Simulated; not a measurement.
# How the conductance of Fe/GaP/Pt changes with thickness, part 2 of 7

Aim: the conductance of Fe/GaP/Pt junctions as the barrier thickens. The lower electrode is Fe bcc(001) sqrt2 x sqrt2, the upper one Pt fcc(001) sqrt2 x sqrt2; the barrier is GaP zinc blende(001) (Ga and Ga faces). In the first transport cell, after relaxation, the nearest pair of electrode and barrier is Fe–Ga at 2.50 Å, at a slant, at the lower face and Pt–Ga at 2.49 Å, at a slant, at the upper one. All share a net of side 4.002 Å, which strains the lower electrode by +0.0 %, the upper one by +0.8 % and the barrier by +2.7 %, against typed lattice constants near PBE's. The first steps treat the bulk electrodes alone.

PBE DFT, plane waves, PAW files (the session's first sound run).

So far: The starting structure; The strained electrode, electrode Fe bcc(001) sqrt2 x sqrt2, k-mesh 8×8×11; The strained electrode, electrode Pt fcc(001) sqrt2 x sqrt2, k-mesh 8×8×8.

## 4. Relaxing the interfaces

System of this step: Fe/GaP/Pt. The cell holds 23 atoms: 8 Fe, 4 Ga, 3 P and 8 Pt. Cell: a = 4.002 Å, b = 4.002 Å, c = 38.661 Å, α = 90.0°, β = 90.0°, γ = 90.0°. Vacuum lies along c.

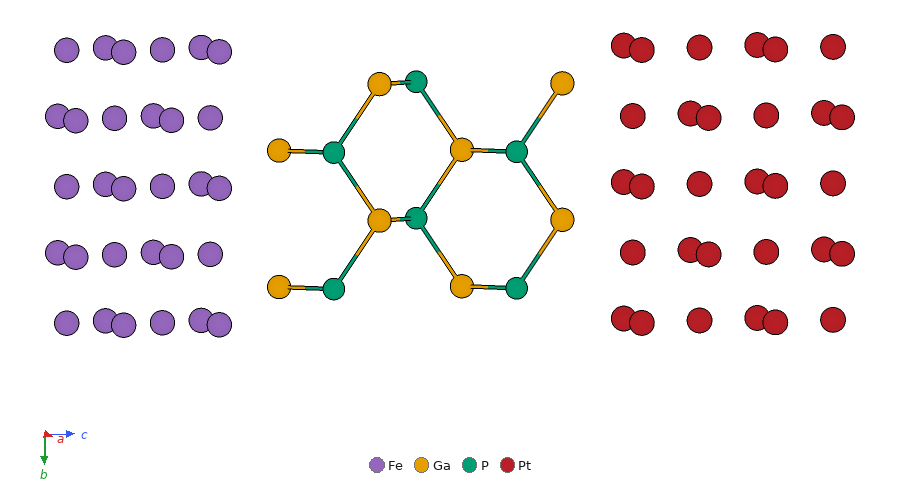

The cell of this step (iron purple, gallium orange, phosphorus teal, platinum red). 1×2×1 cells are drawn. Some periodic images of atoms are drawn too.

Tunnelling depends exponentially on distance, so the interfaces are relaxed first. A short slab in vacuum serves: only the barrier and the layers next to it are taken over, and later cells can add or drop layers in the barrier's middle. The dipole correction removes the field that unlike faces would set up across the vacuum.

The input, input.yaml:

```yaml
crystal:
  lattice:
    - [4.002, 0.0, 0.0]
    - [0.0, 4.002, 0.0]
    - [0.0, 0.0, 38.6607116735]
  atoms:
    - { symbol: Fe, position: [0.5, 0.0, 0.2069284204], spin: 2.4 }
    - { symbol: Fe, position: [0.0, 0.5, 0.2069284204], spin: 2.4 }
    - { symbol: Fe, position: [0.0, 0.0, 0.2435303212], spin: 2.4 }
    - { symbol: Fe, position: [0.5, 0.5, 0.2435303212], spin: 2.4 }
    - { symbol: Fe, position: [0.5, 0.0, 0.2801322219], spin: 2.4 }
    - { symbol: Fe, position: [0.0, 0.5, 0.2801322219], spin: 2.4 }
    - { symbol: Fe, position: [0.0, 0.0, 0.3167341227], spin: 2.4 }
    - { symbol: Fe, position: [0.5, 0.5, 0.3167341227], spin: 2.4 }
    - { symbol: Ga, position: [0.25, 0.75, 0.3728467635] }
    - { symbol: P, position: [0.75, 0.75, 0.4077997034] }
    - { symbol: Ga, position: [0.75, 0.25, 0.4427526433] }
    - { symbol: P, position: [0.25, 0.25, 0.4777055832] }
    - { symbol: Ga, position: [0.25, 0.75, 0.5126585231] }
    - { symbol: P, position: [0.75, 0.75, 0.547611463] }
    - { symbol: Ga, position: [0.75, 0.25, 0.5825644029] }
    - { symbol: Pt, position: [0.0, 0.0, 0.6399083359] }
    - { symbol: Pt, position: [0.5, 0.5, 0.6399083359] }
    - { symbol: Pt, position: [0.5, 0.0, 0.6909627505] }
    - { symbol: Pt, position: [0.0, 0.5, 0.6909627505] }
    - { symbol: Pt, position: [0.0, 0.0, 0.742017165] }
    - { symbol: Pt, position: [0.5, 0.5, 0.742017165] }
    - { symbol: Pt, position: [0.5, 0.0, 0.7930715796] }
    - { symbol: Pt, position: [0.0, 0.5, 0.7930715796] }
magnetization:
  spin_polarized: true
kpoints:
  mp_grid: { grid: [6, 6, 1] }
scf:
  occupations: { method: fermi_dirac, width: 0.1 }
  max_iter: 150
hamiltonian:
  xc: pbe
efield:
  axis: 3
  dipole_correction: true
relax:
  f_tol: 0.04
  max_steps: 60
output:
  forces: true
```

Run with:

```sh
dft run input.yaml --threads 8 --pin off --max-ram 40960MiB --backend cuda --events-out ev --progress --plain --runs-dir out --max-vram 78GiB
```

Numbers of over 12 decimals in the logs are rounded to 6 here.

What it wrote:

```text
[...]
Crystal: 23 atoms, lattice volume = 619.190 Å³
Basis set: ecut = 420 eV, 12057 PW (Γ), exchange–correlation on 54×54×540 points (8 copies of the dense FFT grid, shifted against one another)
Bands: 215, of which v1, the nominal top of the filled ones, is band 170 counted from 1 (169 counted from 0)
Symmetry: 2 space group operations
k-points: 20 of 36
[...]
Starting moments: Σ|m| = 19.2 μB on 8 of 23 sites
[...]
SCF iter   1: F=—  HF=-153424.202293 eV  |F-HF|=—  |Δ(HF+E_count)|=         —  Δρ=4.48e-2 (↑4.46e-2 ↓4.48e-2)  dr2=1.97e3  dr2_m=8.15e-1  M=18.134 μB ∫|m|=18.589 μB  β_m=1.00  ethr=3.10e-3  p=0.000 e·Å  D=6.58e-8 V/Å  ΔV_dip=-0.00 eV  dr2_dipole=2.01e3  V_vac-E_F(+/−)=5.38/5.38 eV  ⟨swp⟩=7.3  Hψ=36556  notcnv=0  defer=272
[...]
efield: sawtooth ramp at fractional position 0.9500 (placed from the atoms, in the widest stretch of the axis that holds none; the zero of the levels goes with the place), width 0.1000; the density the first Hamiltonian is built on has a dipole p = 0.000 e·Å; the dipole correction subtracts the counter field D = 6.58e-8 V/Å, which shifts the + side's vacuum level by -0.00 eV against the − side's; the planar-averaged density in the ramp window peaks in size at 5.6e-6 e/Å³
[...]
spin=Collinear: LDOS preconditioning applied to the charge; magnetization (m = ρ↑ − ρ↓) channel mixes plain (no charge-response kernel on spin).
SCF iter   2: F=—  HF=-153416.718154 eV  |F-HF|=—  |Δ(HF+E_count)|=    7.48e0  Δρ=3.27e-2 (↑3.27e-2 ↓2.47e-2)  dr2=5.94e2  dr2_m=2.91e-1  M=18.735 μB ∫|m|=19.637 μB  β_m=0.39  ethr=3.10e-3  p=-0.025 e·Å  D=-7.16e-3 V/Å  ΔV_dip=0.28 eV  dr2_dipole=5.96e2  V_vac-E_F(+/−)=5.34/5.06 eV  ⟨swp⟩=2.4  Hψ=15758  notcnv=0  defer=549
density mixer auto → msr1: a metal under ldos (density of states about μ 1.80 of a free-electron gas's, 174 screened modes)
[...]
SCF 1 converged in 14 iterations: F = -153422.809400 eV  dr2 = 1.54e-5
[...]
relax step   1: F+E_penalty+E_count = -153422.80940025 eV  Δ(F+E_penalty+E_count) = +0.000e0 eV  max|allowed force component| = 1.412e0 eV/Å  Δτ_max = 0.0000 Å  (14 SCF iters, dr2 threshold 4.00e-5 eV, accepted)
[...]
SCF 2 converged in 9 iterations: F = -153422.977150 eV  dr2 = 3.18e-5
[...]
SCF 3 converged in 9 iterations: F = -153423.036210 eV  dr2 = 9.27e-6
[...]
SCF 4 converged in 10 iterations: F = -153423.071650 eV  dr2 = 7.34e-7
[...]
SCF 5 converged in 10 iterations: F = -153423.008826 eV  dr2 = 1.09e-6
[...]
SCF 6 converged in 13 iterations: F = -153423.077581 eV  dr2 = 6.51e-8
[...]
SCF 7 converged in 10 iterations: F = -153423.080507 eV  dr2 = 9.97e-7
[...]
SCF 8 converged in 4 iterations: F = -153423.080508 eV  dr2 = 4.30e-8
[...]
SCF converged after 4 iterations
[...]
Free energy (F): -153423.080508 eV
[...]
Internal energy: -153422.303951 eV  (E = F + TS)
E sigma→0 (E₀):  -153422.692229 eV
Entropy (-TS):   -0.776558 eV (-33.763 meV/atom)
Fermi energy:    7.040906 eV
Dipole field:    D = -0.043219 V/Å  (p = -0.147891 e·Å, saw-weighted, corrected)
Work function:   Φ+ = 5.6219 eV   Φ− = 3.9509 eV
Levels:          The Fermi level and band energies are counted from a zero that moves with the ramp; work functions are not
[...]
--- Forces (eV/Å), atoms counted from 1 ---
  atom   1  Fe     0.00009764    -0.00356546    -0.00562851
  atom   2  Fe    -0.00009764     0.00356546    -0.00562851
  atom   3  Fe     0.00449663     0.00831899     0.00407945
  atom   4  Fe    -0.00449663    -0.00831899     0.00407945
  atom   5  Fe     0.00347969     0.00227764    -0.00460975
  atom   6  Fe    -0.00347969    -0.00227764    -0.00460975
  atom   7  Fe    -0.01126600     0.00990893     0.00465511
  atom   8  Fe     0.01126600    -0.00990893     0.00465511
  atom   9  Ga     0.00000000     0.00000000     0.00540037
  atom  10  P      0.00000000     0.00000000    -0.00068618
  atom  11  Ga     0.00000000     0.00000000    -0.00344157
  atom  12  P      0.00000000     0.00000000     0.01036939
  atom  13  Ga     0.00000000     0.00000000    -0.00699382
  atom  14  P      0.00000000     0.00000000     0.01072321
  atom  15  Ga     0.00000000     0.00000000    -0.00509157
  atom  16  Pt     0.00634422     0.00214081     0.00008699
  atom  17  Pt    -0.00634422    -0.00214081     0.00008699
  atom  18  Pt     0.00119463     0.00109425    -0.00200702
  atom  19  Pt    -0.00119463    -0.00109425    -0.00200702
  atom  20  Pt    -0.00058302    -0.00121408    -0.00095225
  atom  21  Pt     0.00058302     0.00121408    -0.00095225
  atom  22  Pt    -0.00024069     0.00009426    -0.00077764
  atom  23  Pt     0.00024069    -0.00009426    -0.00077764
  max |Σ_I F_I| component: 2.74e-5 eV/Å
--- Relaxed structure (8 steps of the walk, 7 accepted, 0 SCFs on fresh bases) ---
  F+E_penalty+E_count = -153423.08050817 eV   max|allowed force component| = 1.127e-2 eV/Å
  atoms:
    - { symbol: Fe, position: [0.502667, -0.00678426, 0.208467] }
    - { symbol: Fe, position: [-0.00266668, 0.506784, 0.208467] }
    - { symbol: Fe, position: [0.00249887, 0.00381169, 0.244668] }
    - { symbol: Fe, position: [0.497501, 0.496188, 0.244668] }
    - { symbol: Fe, position: [0.507237, -0.00682083, 0.282505] }
    - { symbol: Fe, position: [-0.0072365, 0.506821, 0.282505] }
    - { symbol: Fe, position: [0.030563, 0.023874, 0.320070] }
    - { symbol: Fe, position: [0.469437, 0.476126, 0.320070] }
    - { symbol: Ga, position: [0.25, 0.750000, 0.373587] }
    - { symbol: P, position: [0.750000, 0.750000, 0.409053] }
    - { symbol: Ga, position: [0.750000, 0.25, 0.444239] }
    - { symbol: P, position: [0.25, 0.25, 0.478807] }
    - { symbol: Ga, position: [0.25, 0.750000, 0.513637] }
    - { symbol: P, position: [0.750000, 0.750000, 0.548666] }
    - { symbol: Ga, position: [0.750000, 0.25, 0.584869] }
    - { symbol: Pt, position: [0.00823455, -0.00199649, 0.637216] }
    - { symbol: Pt, position: [0.491765, 0.501996, 0.637216] }
    - { symbol: Pt, position: [0.501248, -0.00144112, 0.688429] }
    - { symbol: Pt, position: [-0.00124751, 0.501441, 0.688429] }
    - { symbol: Pt, position: [0.000504097, -0.000471989, 0.739052] }
    - { symbol: Pt, position: [0.499496, 0.500472, 0.739052] }
    - { symbol: Pt, position: [0.500443, 0.00105676, 0.788418] }
    - { symbol: Pt, position: [-0.000443254, 0.498943, 0.788418] }
```

Wall time 45 s (1 × NVIDIA GB200 with 8 threads of Arm Neoverse V2, shared host); peak memory 1.5 GiB.

Relaxation path:

| step | energy less that of the first step (eV) | largest force component (eV/Å) |
| --- | --- | --- |
| 1 | 0.0000 | 1.4119 |
| 2 | -0.1677 | 0.4723 |
| 3 | -0.2268 | 0.2426 |
| 4 | -0.2622 | 0.1028 |
| 5 | -0.1994 | 0.6627 |
| 6 | -0.2682 | 0.1047 |
| 7 | -0.2711 | 0.0112 |
| 8 | -0.2711 | 0.0113 |

Relaxation step 5 was tried and not accepted.

Forces are held to the 2 operations that the run works with; a distortion that breaks them can't arise in this run.

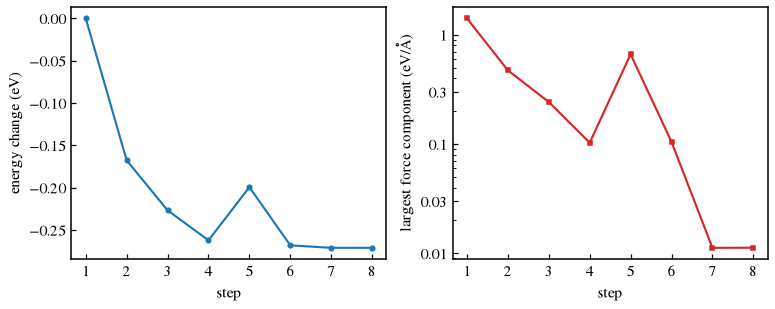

Energy and largest force along the relaxation.

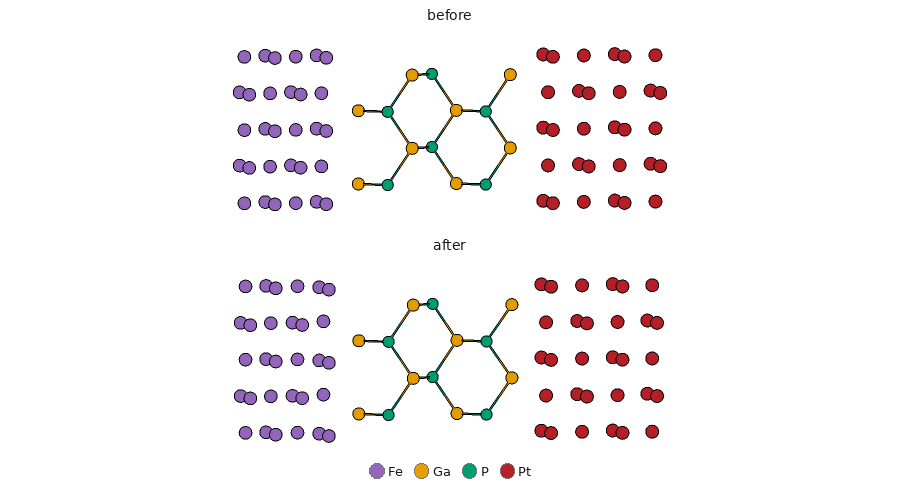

The structure before and after the relaxation, drawn at the same scale.

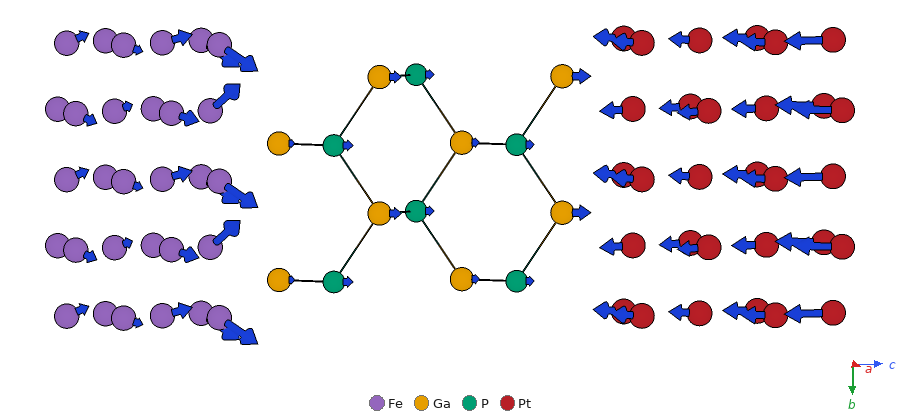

Displacements in the relaxation, exaggerated; the longest in the cell stands for 0.20 Å. 1×2×1 cells are drawn. Some periodic images of atoms are drawn too.

The atoms that moved most (Å):

| atom | dx | dy | dz | length |
| --- | --- | --- | --- | --- |
| Fe8 | -0.122 | -0.096 | 0.129 | 0.202 |
| Fe7 | 0.122 | 0.096 | 0.129 | 0.202 |
| Pt22 | 0.002 | 0.004 | -0.180 | 0.180 |
| Pt23 | -0.002 | -0.004 | -0.180 | 0.180 |
| Pt21 | -0.002 | 0.002 | -0.115 | 0.115 |
| Pt20 | 0.002 | -0.002 | -0.115 | 0.115 |
| Pt17 | -0.033 | 0.008 | -0.104 | 0.109 |
| Pt16 | 0.033 | -0.008 | -0.104 | 0.109 |

The relaxed structure:

```cif
data_structure
_symmetry_space_group_name_H-M 'P 1'
_symmetry_Int_Tables_number 1
_cell_length_a 4.0020
_cell_length_b 4.0020
_cell_length_c 38.6607
_cell_angle_alpha 90.000
_cell_angle_beta 90.000
_cell_angle_gamma 90.000
_cell_volume 619.19
loop_
_atom_site_label
_atom_site_type_symbol
_atom_site_fract_x
_atom_site_fract_y
_atom_site_fract_z
_atom_site_occupancy
Fe1 Fe 0.50267 0.99322 0.20847 1
Fe2 Fe 0.99733 0.50678 0.20847 1
Fe3 Fe 0.00250 0.00381 0.24467 1
Fe4 Fe 0.49750 0.49619 0.24467 1
Fe5 Fe 0.50724 0.99318 0.28251 1
Fe6 Fe 0.99276 0.50682 0.28251 1
Fe7 Fe 0.03056 0.02387 0.32007 1
Fe8 Fe 0.46944 0.47613 0.32007 1
Ga9 Ga 0.25000 0.75000 0.37359 1
P10 P 0.75000 0.75000 0.40905 1
Ga11 Ga 0.75000 0.25000 0.44424 1
P12 P 0.25000 0.25000 0.47881 1
Ga13 Ga 0.25000 0.75000 0.51364 1
P14 P 0.75000 0.75000 0.54867 1
Ga15 Ga 0.75000 0.25000 0.58487 1
Pt16 Pt 0.00823 0.99800 0.63722 1
Pt17 Pt 0.49177 0.50200 0.63722 1
Pt18 Pt 0.50125 0.99856 0.68843 1
Pt19 Pt 0.99875 0.50144 0.68843 1
Pt20 Pt 0.00050 0.99953 0.73905 1
Pt21 Pt 0.49950 0.50047 0.73905 1
Pt22 Pt 0.50044 0.00106 0.78842 1
Pt23 Pt 0.99956 0.49894 0.78842 1
```

This step gave:

```
free energy               : -153423.0805 eV
Fermi energy              : 7.041 eV
total moment              : 20.93 μB
absolute moment           : 22.01 μB
work function, upper face : 5.622 eV
work function, lower face : 3.951 eV
dipole moment             : -0.1479 e·Å
dipole field              : -0.04322 V/Å
```

The largest force component on a free atom ends at 0.011 eV/Å. The work functions of the outer faces are 3.95 and 5.62 eV.

[end of part 2 of 7]

[Logs are printed without paths, hosts, clocks, repeated set-up lines and the standing remarks that a program may print on its own settings, such as how far it seeks lower states.]

[Hosts, paths, dates, database ids (printed as entryN), source tags and the programs' standing remarks are cut or masked in the printed files.]
